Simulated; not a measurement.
# How the atoms sit in Al₃GaN₄

Al₃GaN₄ (space group P3m1, No. 156), with a = 3.151 Å and c = 10.162 Å. The picture shows the structure after relaxing cell and atoms with PBE.

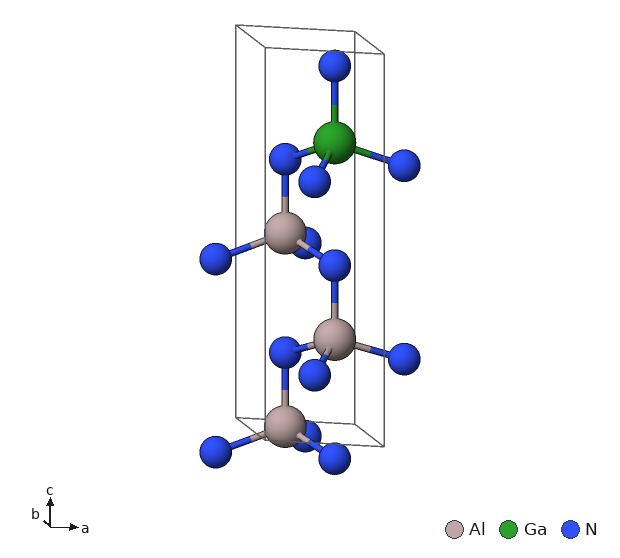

Thin lines mark the conventional cell. Atoms beyond the cell are drawn where they complete the neighbours of those inside.

Each Al has four N neighbours, 1.91 Å away, at the corners of a tetrahedron. Each Ga has four N neighbours, 1.94–1.99 Å away, at the corners of a tetrahedron. The AlN₄ tetrahedra share corners with one another. The GaN₄ tetrahedra share corners with one another. Taken together, the bonds run through the whole crystal in three dimensions.

With 1 formula unit in a cell of 87.4 Å³ the density is 3.93 g/cm³. This arrangement was built for the calculation; it isn't taken from a measured crystal.

The run (cell relaxation, PBE, Al3GaN4, 8 atoms, k-mesh 9×9×2, cutoff 420 eV) took 2.6 s on 8 threads of Intel Xeon Platinum 8488C (Sapphire Rapids), shared host.
